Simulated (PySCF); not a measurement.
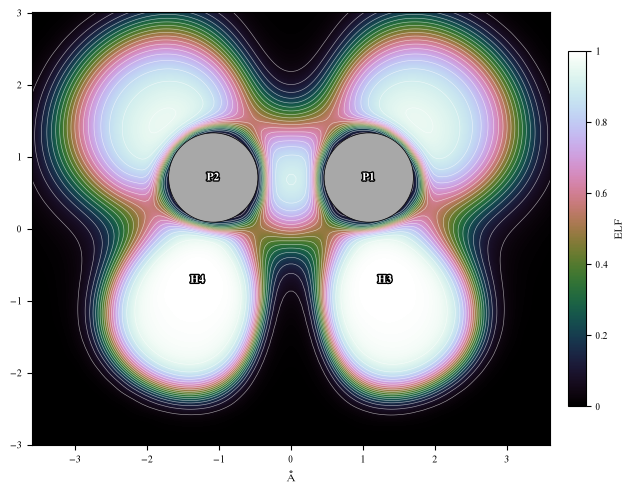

H2P2 (charge −1, doublet). ELF on the molecular plane. Grey discs cover the atomic cores.

Geometry: PBE0-D3(BJ)/ma-def2-SVP.

Method: PySCF, DFT single point, gas phase, functional wB97X.

| atom | x (Å) | y (Å) | z (Å) |
| --- | --- | --- | --- |
| P | -1.0802 | 0.6981 | 0.0150 |
| P | 1.0792 | 0.7336 | -0.0197 |
| H | -1.2799 | -0.7268 | -0.0219 |
| H | 1.3241 | -0.6840 | -0.0635 |

Question: Read the bonding off the picture.

Answer:
- The plane passes through P and H nuclei.
- P–P (2.16 Å): the ELF peaks at about 0.90 between the atoms (a covalent bond).
- P–H (1.44 Å): the ELF climbs to about 1 towards the hydrogen, as it does in any bond to H.
- The ELF also peaks beside P2 and P1, away from the bonds: non-bonding electrons, paired or unpaired.

The PySCF run behind this (4 atoms in its input) needed 4.3 s (wall time) on one thread of Arm Neoverse N1, with a peak memory of 0.36 GiB. The host was shared, so the time is rough.
